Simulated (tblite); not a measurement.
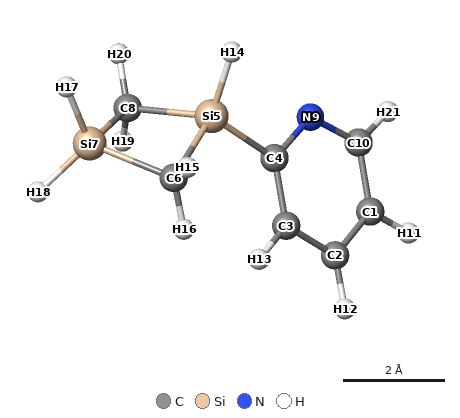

This is the input geometry for a relaxation of C₇H₁₁NSi₂. Style: ball-and-stick. Shown at a tilt.

The calculation used GFN2-xTB geometry optimisation, gas phase in tblite 0.8.0.

```xyz
21

C    -3.4561    0.0221    0.1416
C    -2.6747    1.1543   -0.0121
C    -1.2797    0.9696    0.1452
C    -0.7592   -0.2629    0.4070
Si    1.0456   -0.5744    0.6248
C     1.9903    1.0346    0.5801
Si    3.1582    0.2007   -0.6235
C     1.8636   -1.0885   -1.0013
N    -1.5716   -1.3458    0.5499
C    -2.9198   -1.2298    0.4240
H    -4.5391    0.1358    0.0334
H    -3.0939    2.1281   -0.2169
H    -0.6642    1.8468    0.0406
H     1.4023   -1.4977    1.6816
H     2.4592    1.2911    1.5645
H     1.3750    1.8279    0.1545
H     4.3164   -0.4603    0.0489
H     3.4924    0.9300   -1.8250
H     1.2546   -0.8556   -1.8885
H     2.1827   -2.1419   -0.8919
H    -3.5911   -2.0671    0.5266
```

Question: Predict the outcome.

Answer: The largest move after the best rigid fit is that of H18, 1.32 Å. Largest moves by element: H 1.32 Å, C 0.67 Å, N 0.56 Å, Si 0.48 Å. Some distances before and after: Si5–C6 1.866 → 1.925 Å, C6–Si7 1.873 → 1.918 Å, C4–Si5 1.844 → 1.889 Å, N9–C10 1.359 → 1.320 Å. Among the angles between lasting bonds that change: H19–C8–H20 116.2° → 106.4°, H15–C6–H16 114.4° → 106.4°, N9–C10–H21 122.9° → 115.5°. Among other motions, torsion angles change about C4–Si5 by about 45°. The energy falls by 67.5 kJ/mol in 181 geometry steps. The run took 2 s on 1 thread of Arm Neoverse V1, on a shared host.

The structure at the end:

```xyz
21

C    -3.4610    0.2116    0.1195
C    -2.5279    0.9681   -0.5724
C    -1.1879    0.6529   -0.4347
C    -0.8147   -0.4073    0.3876
Si    0.9903   -0.9016    0.6437
C     2.0900    0.6172    1.0789
Si    2.9100    0.6145   -0.6547
C     1.9506   -1.0054   -1.0213
N    -1.7181   -1.1293    1.0450
C    -2.9962   -0.8267    0.9130
H    -4.5175    0.4215    0.0459
H    -2.8429    1.7870   -1.2047
H    -0.4270    1.2163   -0.9547
H     1.0595   -2.0607    1.5320
H     2.7908    0.4226    1.8861
H     1.5576    1.5264    1.3461
H     4.3687    0.4904   -0.6601
H     2.5135    1.7495   -1.4953
H     1.3420   -1.0028   -1.9219
H     2.5939   -1.8783   -1.0883
H    -3.6828   -1.4490    1.4739
```

The end point in the same view:

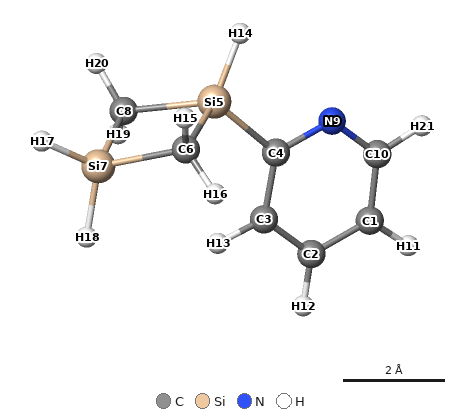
